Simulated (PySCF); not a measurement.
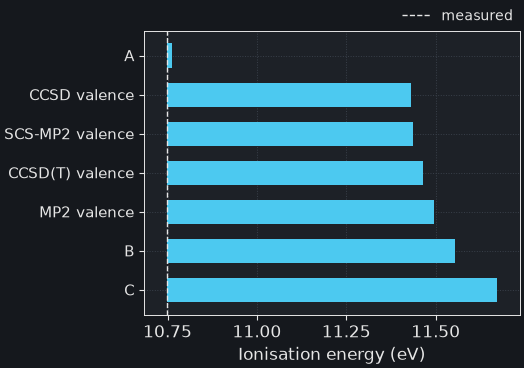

The ionisation energy of neutral radon ([Rn] → [Xe] 4f¹⁴ 5d¹⁰ 6s² 6p⁵) by several methods, in rising order. PySCF, def2-TZVP with a 60-electron core potential, unrestricted single determinants, no spin-orbit coupling. Methods marked “valence” freeze 18 core electrons. The lettered entries are HF, M06-2X and r2SCAN in some order.

Question: Match the letters to the methods.

Answer: A is HF (10.763 eV); B is M06-2X (11.553 eV); C is r2SCAN (11.671 eV). The values run from 10.763 eV (HF) to 11.671 eV (r2SCAN). The measured value is 10.748 eV; nearest to it come HF (+0.014) and CCSD valence (+0.681), furthest r2SCAN (+0.923 eV).

Limits of the model: spin-orbit shift not estimated.
